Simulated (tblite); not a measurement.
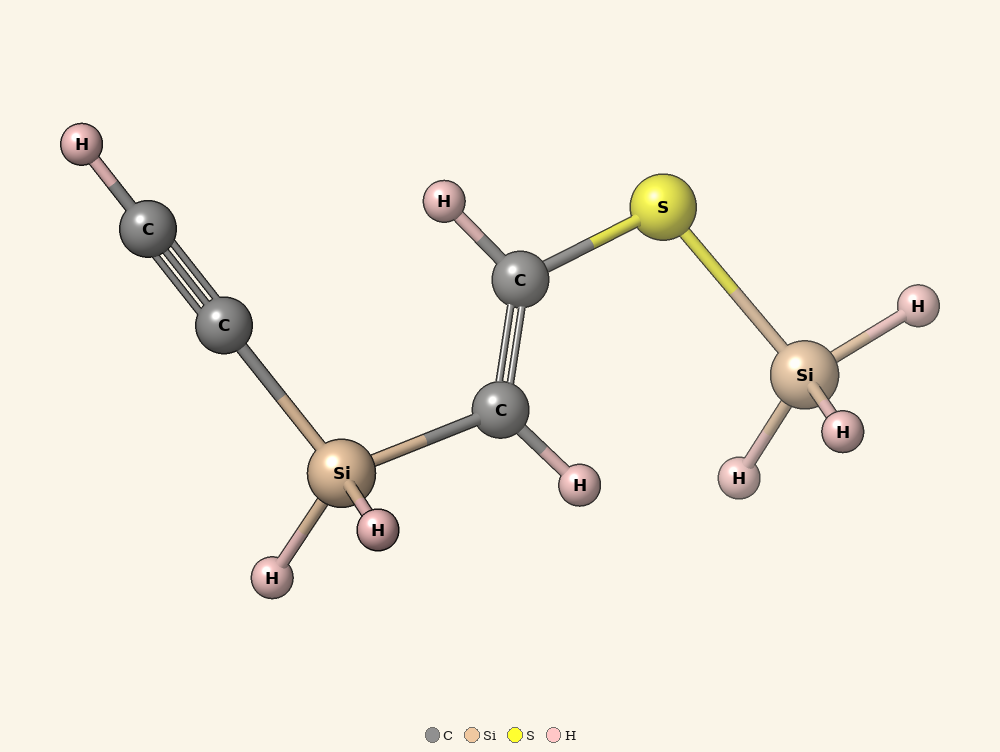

Atoms fade into the background with distance from the viewer. The geometry was computed by an optimisation with GFN2-xTB. A GFN2-xTB frequency run at this geometry shows a minimum.

**Which symmetry elements does this geometry have?**

It has 1 mirror plane, so the point group is Cs. The group has 2 operations. The geometry is achiral, and symmetry allows a dipole moment.

Timing: the GFN2-xTB harmonic vibrations run behind this (15 atoms in its input) took 0.66 s (wall time) on one thread of Arm Neoverse V1, with a peak memory of 0.18 GiB. The host was shared, so the time is rough.
